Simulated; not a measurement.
## Screened interactions in KCrF3 (P4/mmm)

Aim: U, U′ and J for the Cr d shell of KCrF3 (P4/mmm).

Program: an electronic-structure code. Level of theory: non-magnetic LDA, then constrained RPA, plane waves, PAW. Results are calculated unless marked as measured.

## (1) The structure

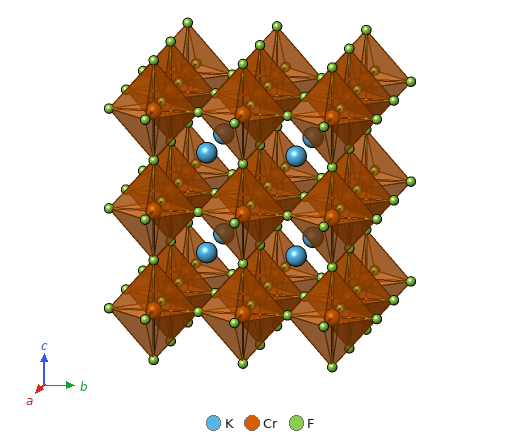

Start, viewed slightly off an axis; potassium blue, chromium orange, fluorine green. 2×2×2 cells are drawn. Some periodic images of atoms are drawn too.

The cell and positions are those that the Materials Project relaxed with its own functionals (PBE, PBE+U or r2SCAN), kept fixed. The default PAW set here is soft_2. Its files were made with PBE.

## (2) LDA bands and orbital weights

This step: DFT, LDA, plane waves, PAW.

File input.yaml:

```yaml
crystal:
  lattice:
    - [-4.09361, 0.0, 0.0]
    - [0.0, -4.09361, 0.0]
    - [0.0, 0.0, 4.600637]
  atoms:
    - { symbol: K, position: [0.5, 0.5, 0.5] }
    - { symbol: Cr, position: [0.0, 0.0, 0.0] }
    - { symbol: F, position: [0.0, 0.0, 0.5] }
    - { symbol: F, position: [0.0, 0.5, 0.0] }
    - { symbol: F, position: [0.5, 0.0, 0.0] }
kpoints:
  mp_grid: { grid: [8, 8, 8] }
  band_path:
    path:
      - [[0.0, 0.0, 0.0], [0.0, 0.5, 0.0], [0.5, 0.5, 0.0], [0.0, 0.0, 0.0], [0.0, 0.0, 0.5], [0.0, 0.5, 0.5], [0.5, 0.5, 0.5], [0.0, 0.0, 0.5]]
      - [[0.0, 0.5, 0.0], [0.0, 0.5, 0.5]]
      - [[0.5, 0.5, 0.0], [0.5, 0.5, 0.5]]
    npoints: 10
hamiltonian:
  xc: lda
scf:
  occupations: { method: gaussian, width: 0.08 }
  n_extra_bands: 19
  max_iter: 150
output:
  eigenvalues: true
  forces: true
  stress: true
  fatbands: true
  write_density: true
  write_potential: true
  elf: true
  volumetric_format: npy
```

The run is started by

```console
$ dft run input.yaml --threads 4 --pin off --max-ram 9216MiB --backend cpu --events-out ev --progress --plain --runs-dir out
```

Numbers of over 12 decimals in the logs are rounded to 6 here.

The log of the run:

```text
scf.n_extra_bands = 19 over 22 filled bands (N_el = 44.0): the run solves 41 bands
Engine: dft, aarch64-unknown-linux-gnu
Pseudopotentials: kind: paw
Pseudopotential: K, paw, valence charge 9, recommended cutoff 420 eV (normal), K.paw
Pseudopotential: Cr, paw, valence charge 14, recommended cutoff 420 eV (normal), Cr.paw
Pseudopotential: F, paw, valence charge 7, recommended cutoff 420 eV (normal), F.paw
Functional definition: SPW92
  exchange = slater_x
  correlation = pw_c
Crystal: 5 atoms, lattice volume = 77.096 Å³
Basis set: ecut = 420 eV, 1511 PW (Γ)
Bands: 41, of which v1, the nominal top of the filled ones, is band 22 counted from 1 (21 counted from 0)
Symmetry: 16 space group operations
Space group: P4/mmm (ITA 123), of the structure as read, at distance tolerance 4.3e-5 Å
k-points: 75 of 512
Non-local potential: K, projectors of the file, l = 0: 3, l = 1: 2, l = 2: 2
Non-local potential: Cr, projectors of the file, l = 0: 3, l = 1: 2, l = 2: 3, l = 3: 1
Non-local potential: F, projectors of the file, l = 0: 2, l = 1: 2, l = 2: 1
PAW form: soft (Blöchl's): semilocal exchange-correlation on the pseudo side does not see the compensation charge
PAW frozen core: K, regenerated for the run's functional, and the local potential with it (the file was generated under x = pbe(κ = 0.804, μ = 0.219515), c = pbe(β = 0.066725))
PAW frozen core: Cr, regenerated for the run's functional, and the local potential with it (the file was generated under x = pbe(κ = 0.804, μ = 0.219515), c = pbe(β = 0.066725))
PAW frozen core: F, regenerated for the run's functional, and the local potential with it (the file was generated under x = pbe(κ = 0.804, μ = 0.219515), c = pbe(β = 0.066725))
PAW one-centre angular grid: K, 110 points (default); XC on 64 Gauss nodes
PAW one-centre angular grid: Cr, 590 points (default); XC on 64 Gauss nodes
PAW one-centre angular grid: F, 110 points (default); XC on 64 Gauss nodes
Initial density: superposition of atomic densities (neutral atoms: chi_scale 0, normalization atom), corrected by the library's trained network
Initial wavefunctions: pseudopotential atomic-orbital guess
Functional: x = slater, c = lda
SCF iter   1: F=—  HF=-7201.899499 eV  |F-HF|=—  |Δ(HF+E_count)|=         —  Δρ=2.24e-2  dr2=2.46e-1  ethr=1.77e-3  ⟨swp⟩=5.2  Hψ=12690  notcnv=0  defer=450
preconditioner: auto → LDOS  [metal: Δε(μ)=0.003 eV  Ē_g=18.388 eV  σ=0.080 eV  W_gap=0.02  n_scr=18 (ndim 8)  ℏωp=24.7 eV  f_vac=0.085  D(μ)=10.66/eV (n_scr^D=154)  β→1.0]
SCF iter   2: F=—  HF=-7201.855113 eV  |F-HF|=—  |Δ(HF+E_count)|=   4.44e-2  Δρ=1.48e-2  dr2=7.80e-2  ethr=5.59e-4  ⟨swp⟩=2.0  Hψ=5597  notcnv=0  defer=778
SCF iter   3: F=—  HF=-7201.832516 eV  |F-HF|=—  |Δ(HF+E_count)|=   2.26e-2  Δρ=4.88e-3  dr2=1.24e-2  ethr=1.77e-4  ⟨swp⟩=2.0  Hψ=4530  notcnv=0  defer=778
SCF iter   4: F=—  HF=-7201.832500 eV  |F-HF|=—  |Δ(HF+E_count)|=   1.51e-5  Δρ=5.73e-3  dr2=1.06e-2  ethr=2.82e-5  ⟨swp⟩=1.6  Hψ=2343  notcnv=0  defer=778
SCF iter   5: F=—  HF=-7201.830515 eV  |F-HF|=—  |Δ(HF+E_count)|=   1.99e-3  Δρ=2.63e-3  dr2=3.28e-3  ethr=2.42e-5  ⟨swp⟩=1.0  Hψ=2297  notcnv=0  defer=778
SCF iter   6: F=—  HF=-7201.829900 eV  |F-HF|=—  |Δ(HF+E_count)|=   6.15e-4  Δρ=1.07e-3  dr2=9.01e-4  ethr=7.45e-6  ⟨swp⟩=1.2  Hψ=2309  notcnv=0  defer=778
SCF iter   7: F=—  HF=-7201.829713 eV  |F-HF|=—  |Δ(HF+E_count)|=   1.87e-4  Δρ=4.64e-4  dr2=1.81e-4  ethr=2.05e-6  ⟨swp⟩=1.8  Hψ=2451  notcnv=0  defer=778
SCF iter   8: F=—  HF=-7201.829672 eV  |F-HF|=—  |Δ(HF+E_count)|=   4.11e-5  Δρ=1.29e-4  dr2=1.50e-5  ethr=4.12e-7  ⟨swp⟩=2.2  Hψ=3290  notcnv=0  defer=777
SCF iter   9: F=—  HF=-7201.829659 eV  |F-HF|=—  |Δ(HF+E_count)|=   1.27e-5  Δρ=3.17e-5  dr2=6.92e-7  ethr=3.40e-8  ⟨swp⟩=1.9  Hψ=3647  notcnv=0  defer=776
SCF iter  10: F=-7201.829659 eV  HF=-7201.829659 eV  |F-HF|=3.11e-8  |Δ(HF+E_count)|=   6.46e-8  Δρ=8.73e-6  dr2=4.25e-8  ethr=2.27e-10  ⟨swp⟩=13.1  Hψ=22033  notcnv=0
SCF 1 converged in 10 iterations: F = -7201.829659 eV  dr2 = 4.25e-8
  greatest PAW one-centre occupation: 1.000 electrons in one spin orbital (limit 2), on the Cr atom at site 1 (counted from 0), in its partial waves of l = 0
NSCF: frozen V_eff on 93 k-points
SCF converged after 10 iterations
Free energy (F): -7201.829659 eV
Harris-Foulkes:  -7201.829659 eV  (|F-HF|=3.11e-8)
Internal energy: -7201.794726 eV  (E = F + TS)
E sigma→0 (E₀):  -7201.812192 eV
Entropy (-TS):   -0.034933 eV (-6.987 meV/atom)
Fermi energy:    6.975970 eV
--- Per-component energies (eV) ---
  E_band       = -510.173585
  E_kinetic    = 1204.065381
  E_local      = -4399.416424  (includes V_loc(G=0)·N_el)
  E_nonlocal   = 329.235270
  E_hartree    = 1732.302456
  E_xc         = -500.341633
  E_vxc        = -637.368072  (∫ρ·V_xc dr)
  E_paw        = -2446.177981  (= ΣΔE_a)
  E_vpaw       = -471.295494  (= ΣTr[D̂ρ^β])
  E_aug_tail   = 0.006127  (compensation charges beyond the density's cutoff)
  E_ewald      = -3122.430302
  E_core_change = 0.962380  (= ΣΔE_core)
  E_smearing   = -0.034933  (= −TS)
  E_closure    = -0.000000  (closes the sum)
  Σ components = -7201.829659   (vs F -7201.829659, Δ=0.00e0)
--- Forces (eV/Å), atoms counted from 1 ---
  atom   1  K     -0.00000000     0.00000000     0.00000000
  atom   2  Cr     0.00000000     0.00000000     0.00000000
  atom   3  F      0.00000000    -0.00000000     0.00000000
  atom   4  F     -0.00000000    -0.00000000     0.00000000
  atom   5  F      0.00000000     0.00000000     0.00000000
  max |Σ_I F_I| component: 1.44e-29 eV/Å
--- Stress (GPa, compression-positive) ---
      -14.351696       0.000000       0.000000
        0.000000     -14.351696       0.000000
        0.000000       0.000000     -14.891107
  P = ⅓ Tr σ = -14.5315 GPa (-145.315 kbar)
--- Band table (eV; the first three rows and the last of 75) ---
  k-point 0: bands = [... 18 lower, 1.5182, 1.5182, 6.3297, 6.4074, 6.4074, 6.7664, 7.1187, 7.9505, ... 15 higher]
  k-point 1: bands = [... 18 lower, 1.4906, 1.4906, 6.3326, 6.4531, 6.4531, 6.9525, 7.1201, 8.0931, ... 15 higher]
  k-point 2: bands = [... 18 lower, 1.4246, 1.4246, 6.3395, 6.5630, 6.5630, 7.1231, 7.3211, 8.5644, ... 15 higher]
  k-point 74: bands = [... 18 lower, 1.6649, 1.6649, 7.2429, 7.2429, 7.3678, 8.3164, 9.1687, 11.4305, ... 15 higher]
```

Elapsed: 6 s, on 4 threads of Arm Neoverse V2, shared host; peak memory 0.51 GiB; 23 s of CPU time.

Numbers from this step:

```yaml
pressure: -14.53 GPa
```

Electronic bands along the path, in eV, zero at the Fermi level:

```
    point  band 19  band 20  band 21  band 22  band 23  band 24  band 25  band 26
        Γ    -5.46    -5.46    -0.65    -0.57    -0.57    -0.21     0.14     0.97
        X    -5.82    -5.58    -0.51    -0.06    -0.03     0.08     0.84     3.62
        M    -5.64    -5.57     0.08     0.08     0.10     0.39     2.19     5.15
        Γ    -5.46    -5.46    -0.65    -0.57    -0.57    -0.21     0.14     0.97
        Z    -5.64    -5.64    -0.63    -0.26    -0.26     0.15     0.70     3.21
        R    -5.79    -5.39    -0.25    -0.03     0.25     0.46     1.52     4.63
        A    -5.31    -5.31     0.27     0.27     0.39     1.34     2.19     4.45
        Z    -5.64    -5.64    -0.63    -0.26    -0.26     0.15     0.70     3.21
jump to X    -5.82    -5.58    -0.51    -0.06    -0.03     0.08     0.84     3.62
        R    -5.79    -5.39    -0.25    -0.03     0.25     0.46     1.52     4.63
jump to M    -5.64    -5.57     0.08     0.08     0.10     0.39     2.19     5.15
        A    -5.31    -5.31     0.27     0.27     0.39     1.34     2.19     4.45
```

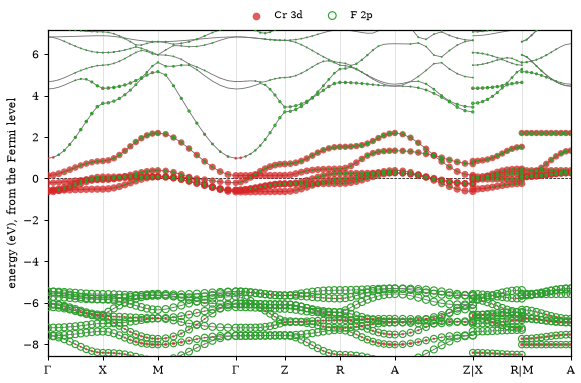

Electronic bands along the path; dots are coloured as in the legend, and their area grows with the weight.

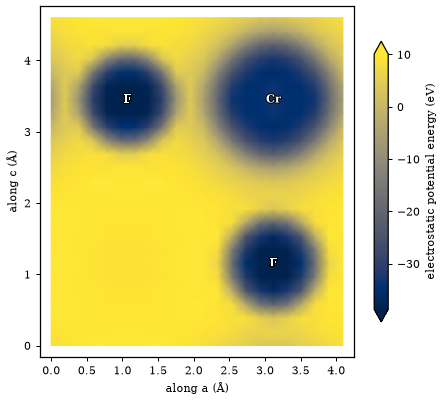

Electrostatic potential energy in the ac plane at fractional y = 0.000, with atoms of Cr and F within 0.2 Å of it. With pseudopotentials it is smooth inside the atoms' cores, unlike the true potential. The map starts off the cell's origin, so that atoms lie inside it.

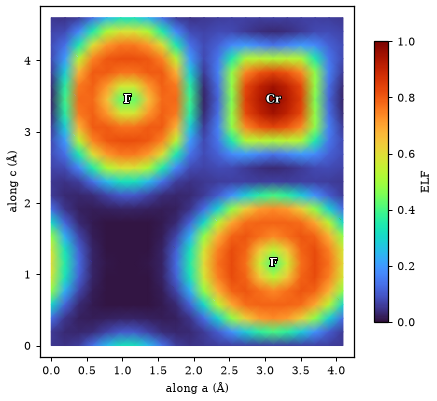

ELF in the ac plane at fractional y = 0.000, with atoms of Cr and F within 0.2 Å of it. It is the smooth field of the valence electrons, not physical close to the nuclei. The map starts off the cell's origin, so that atoms lie inside it.

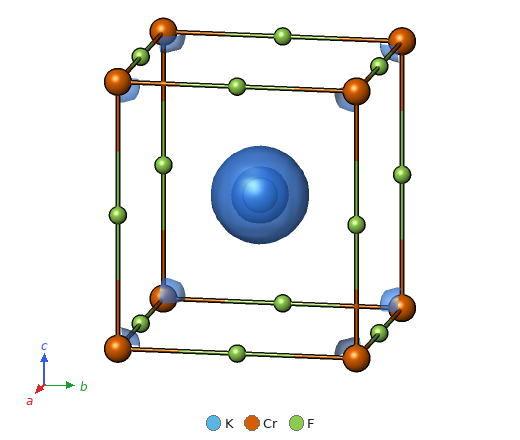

Surface of ELF = 0.85.

## (3) Constrained RPA: Cr d, bands v2 to c3, 4×4×4 mesh, medium accuracy

Constrained RPA screens the interaction with every transition except those inside the target bands, which a later many-body model would treat itself.

This step: constrained RPA on LDA, plane waves, PAW.

input.yaml, the sections that differ from step 2:

```yaml
kpoints:
  mp_grid: { grid: [8, 8, 8] }
output:
  crpa:
    kmesh: [4, 4, 4]
    target_bands: [v2, c3]
    projections: [{ species: Cr, l: d, shell: 3 }]
  local_orbitals:
    kmesh: [8, 8, 8]
    orbitals: [{ species: Cr, l: d, shell: 3 }]
    window: { bands: [v2, c3] }
    seedname: lo
# crystal, hamiltonian, scf: as in step 2
```

The log of the run:

```text
[...]
Crystal: 5 atoms, lattice volume = 77.096 Å³
Basis set: ecut = 420 eV, 1511 PW (Γ)
Bands: 41, of which v1, the nominal top of the filled ones, is band 22 counted from 1 (21 counted from 0)
Symmetry: 16 space group operations
[...]
k-points: 75 of 512
[...]
SCF iter   1: F=—  HF=-7201.899497 eV  |F-HF|=—  |Δ(HF+E_count)|=         —  Δρ=2.24e-2  dr2=2.46e-1  ethr=1.77e-3  ⟨swp⟩=5.2  Hψ=12690  notcnv=0  defer=450
[...]
SCF iter  10: F=-7201.829659 eV  HF=-7201.829659 eV  |F-HF|=3.12e-8  |Δ(HF+E_count)|=   6.47e-8  Δρ=8.75e-6  dr2=4.26e-8  ethr=2.27e-10  ⟨swp⟩=8.1  Hψ=15076  notcnv=0
SCF 1 converged in 10 iterations: F = -7201.829659 eV  dr2 = 4.26e-8
[...]
NSCF: frozen V_eff on 79 k-points
[...]
cRPA screening: q 1/64
cRPA screening: q 2/64
cRPA screening: q 4/64 (q-point 3)
cRPA screening: q 5/64
cRPA screening: q 9/64 (q-point 6)
cRPA screening: q 17/64 (q-point 7)
cRPA screening: q 21/64 (q-point 9)
cRPA screening: q 23/64 (q-point 10)
cRPA screening: q 27/64 (q-point 11)
cRPA screening: q 29/64 (q-point 21)
cRPA screening: q 33/64 (q-point 22)
cRPA screening: q 41/64 (q-point 23)
cRPA screening: q 45/64 (q-point 25)
cRPA screening: q 49/64 (q-point 26)
cRPA screening: q 57/64 (q-point 27)
cRPA screening: q 61/64 (q-point 41)
cRPA screening: q 62/64 (q-point 42)
cRPA screening: q 64/64 (q-point 43)
SCF converged after 10 iterations
Free energy (F): -7201.829659 eV
[...]
Internal energy: -7201.794726 eV  (E = F + TS)
E sigma→0 (E₀):  -7201.812192 eV
Entropy (-TS):   -0.034933 eV (-6.987 meV/atom)
Fermi energy:    6.975970 eV
[...]
--- Band table (eV; the first three rows and the last of 75) ---
  k-point 0: bands = [... 18 lower, 1.5182, 1.5182, 6.3297, 6.4074, 6.4074, 6.7664, 7.1187, 7.9505, ... 15 higher]
  k-point 1: bands = [... 18 lower, 1.4906, 1.4906, 6.3326, 6.4531, 6.4531, 6.9525, 7.1201, 8.0931, ... 15 higher]
  k-point 2: bands = [... 18 lower, 1.4246, 1.4246, 6.3395, 6.5630, 6.5630, 7.1231, 7.3211, 8.5644, ... 15 higher]
  k-point 74: bands = [... 18 lower, 1.6649, 1.6649, 7.2429, 7.2429, 7.3678, 8.3164, 9.1687, 11.4305, ... 15 higher]
--- cRPA (band scheme, projected local orbitals): target bands 21..25 (1-based), 5 Wannier function(s), 4×4×4 mesh, 50 bands' worth read of 55 solved, ecut_chi 136.0 eV, v(q+G=0) probe_charge, pair densities all_electron ---
  bands read: the sum over 50 bands ends inside a degenerate multiplet in 1 slot, whose members it reads at an even weight; the widest, k=42: bands 50 to 51 (counted from 1) at 1/2 each
  χ-basis size per q: N_G = 260..296
  window electrons = 4.0000, filled by tetrahedron_uncorrected; constrained ε̄⁻¹(q = 0, 0) head = 0.424865; min gauge Gram eig = 0.7611
  Kanamori averages over each shell's own Wannier functions (sites counted from 0, functions from 1):
    Site 1, 3D, 5 of 5 d orbitals (Wannier functions 1, 2, 3, 4, 5; wannier90's mr 1, 2, 3, 4, 5):
      screened: U = 7.0694 eV, U' = 6.0068 eV, J = 0.5286 eV
      screened d-shell averages: U_bar = F0 = 6.2193 eV, J_bar = 0.7411 eV
      screened, to within: U = 1.5e-2 eV, U' = 1.5e-2 eV, J = 7.5e-4 eV
      screened d-shell averages, to within: U_bar = 1.4e-2 eV, J_bar = 1.1e-3 eV
      bare: V = 19.1839 eV, V' = 17.8460 eV, J = 0.6492 eV
      bare d-shell averages: V_bar = F0 = 18.1136 eV, J_bar = 0.9168 eV
  Hermiticity witness max|P − P†| over intra, direct and exchange elements: 8.88e-15 eV (screened), 6.00e-23 eV (bare)
  Reality witness max|Im| over intra, direct and exchange elements: 4.63e-18 eV (screened), 1.27e-17 eV (bare)
```

Wall time 2.4 min (4 threads); peak memory 0.62 GiB; 9.3 min of CPU time.

This step gave:

```
U                                                 : 7.069 eV
U prime (inter-orbital)                           : 6.007 eV
J                                                 : 0.5286 eV
bare V                                            : 19.18 eV
bare J                                            : 0.6492 eV
stated bound on U                                 : 0.01471 eV
U over bare V                                     : 0.3685
electrons in the window                           : 4.000
head of the constrained inverse dielectric matrix : 0.4249
least eigenvalue of the projection's overlap      : 0.7611
target functions                                  : 5
bands in the sums                                 : 50
r.m.s. miss of the model bands                    : 7.10e-5 eV
width of the target bands                         : 2.839 eV
weight of the projected orbitals in the window    : 0.8905
```

On the Cr d shell, screening brings the on-site interaction from 19.2 eV down to U = 7.07 eV.

Kanamori averages over each shell's functions. Crpa shells, by row:

```
site  element  shell  orbitals  U (eV)  U' (eV)  J (eV)  bare V (eV)  bare V' (eV)  bare J (eV)  bound on U (eV)
   2       Cr     3D         5   7.069    6.007  0.5286        19.18         17.85       0.6492          0.01471
```

Density-density elements U_iijj, eV. U matrix, by row:

```
   orbital  Cr2 dz2  Cr2 dxz  Cr2 dyz  Cr2 dx2-y2  Cr2 dxy
   Cr2 dz2    6.917    6.169    6.169       5.683    5.766
   Cr2 dxz    6.169    7.123    6.005       5.927    6.031
   Cr2 dyz    6.169    6.005    7.123       5.927    6.031
Cr2 dx2-y2    5.683    5.927    5.927       6.998    6.361
   Cr2 dxy    5.766    6.031    6.031       6.361    7.186
```

Exchange elements U_ijji, eV. J matrix, by row:

```
   orbital  Cr2 dz2  Cr2 dxz  Cr2 dyz  Cr2 dx2-y2  Cr2 dxy
   Cr2 dz2        -    0.434    0.434       0.607    0.602
   Cr2 dxz    0.434        -    0.564        0.57    0.575
   Cr2 dyz    0.434    0.564        -        0.57    0.575
Cr2 dx2-y2    0.607     0.57     0.57           -    0.356
   Cr2 dxy    0.602    0.575    0.575       0.356        -
```

Projected local orbitals of the target window. Electronic bands along the path, in eV, zero at the Fermi level; # counts the bands kept:

```
    point     #1     #2     #3     #4    #5
        Γ  -0.65  -0.57  -0.57  -0.21  0.14
        X  -0.51  -0.06  -0.03   0.08  0.84
        M   0.08   0.08   0.10   0.39  2.19
        Γ  -0.65  -0.57  -0.57  -0.21  0.14
        Z  -0.63  -0.26  -0.26   0.15  0.70
        R  -0.25  -0.03   0.25   0.46  1.52
        A   0.27   0.27   0.39   1.34  2.19
        Z  -0.63  -0.26  -0.26   0.15  0.70
jump to X  -0.51  -0.06  -0.03   0.08  0.84
        R  -0.25  -0.03   0.25   0.46  1.52
jump to M   0.08   0.08   0.10   0.39  2.19
        A   0.27   0.27   0.39   1.34  2.19
```

The same for Kohn-Sham, solved directly:

```
point     #1     #2     #3     #4    #5
    Γ  -0.65  -0.57  -0.57  -0.21  0.14
    X  -0.51  -0.06  -0.03   0.08  0.84
    M   0.08   0.08   0.10   0.39  2.19
    Γ  -0.65  -0.57  -0.57  -0.21  0.14
    Z  -0.63  -0.26  -0.26   0.15  0.70
    R  -0.25  -0.03   0.25   0.46  1.52
    A   0.27   0.27   0.39   1.34  2.19
    Z  -0.63  -0.26  -0.26   0.15  0.70
    X  -0.51  -0.06  -0.03   0.08  0.84
    R  -0.25  -0.03   0.25   0.46  1.52
    M   0.08   0.08   0.10   0.39  2.19
    A   0.27   0.27   0.39   1.34  2.19
```

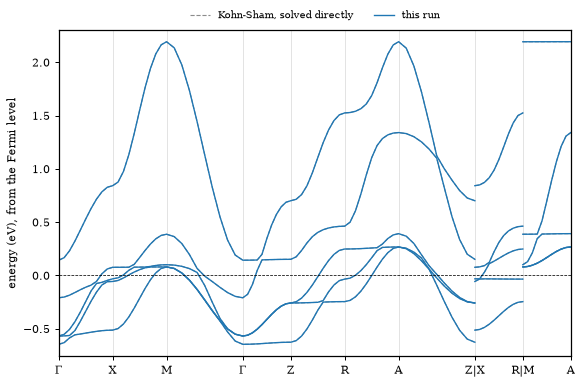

Electronic bands along the path; dashed: Kohn-Sham, solved directly.

Onsite levels, by row:

```
   orbital  level less Fermi level (eV)
   Cr2 dz2                       0.5427
   Cr2 dxz                      -0.1175
   Cr2 dyz                      -0.1175
Cr2 dx2-y2                        1.058
   Cr2 dxy                      -0.0835
```

Largest distinct elements between sites. Hoppings, by row:

```
      from          to     cell  distance (Å)   t (eV)
   Cr2 dz2     Cr2 dz2    0 0 1         4.601  -0.2744
Cr2 dx2-y2  Cr2 dx2-y2   -1 0 0         4.094  -0.2524
   Cr2 dxz     Cr2 dxz   -1 0 0         4.094  -0.1405
   Cr2 dxy     Cr2 dxy    0 1 0         4.094  -0.1264
Cr2 dx2-y2     Cr2 dz2   -1 0 0         4.094   0.0902
   Cr2 dxz     Cr2 dxz   0 0 -1         4.601  -0.0571
   Cr2 dz2     Cr2 dz2    0 1 0         4.094  -0.0507
Cr2 dx2-y2  Cr2 dx2-y2   1 -1 0         5.789   0.0425
   Cr2 dz2  Cr2 dx2-y2  -1 0 -1         6.158  -0.0213
Cr2 dx2-y2  Cr2 dx2-y2   0 -2 0         8.187  -0.0153
   Cr2 dxy     Cr2 dxy    1 1 0         5.789  -0.0113
   Cr2 dz2     Cr2 dz2   0 1 -1         6.158   0.0097
```

[end of part 1 of 2]

[Paths, hosts, dates, memory and timing lines, banners, echoed tables and standing remarks are left out of the program output.]

[Logs are printed without paths, hosts, clocks, repeated set-up lines and the standing remarks that a program may print on its own settings, such as how far it seeks lower states.]

[Runs of the session that timed out or met a known fault of the program may be left out.]

[Hosts, paths, dates, database ids (printed as entryN), source tags and the programs' standing remarks are cut or masked in the printed files.]
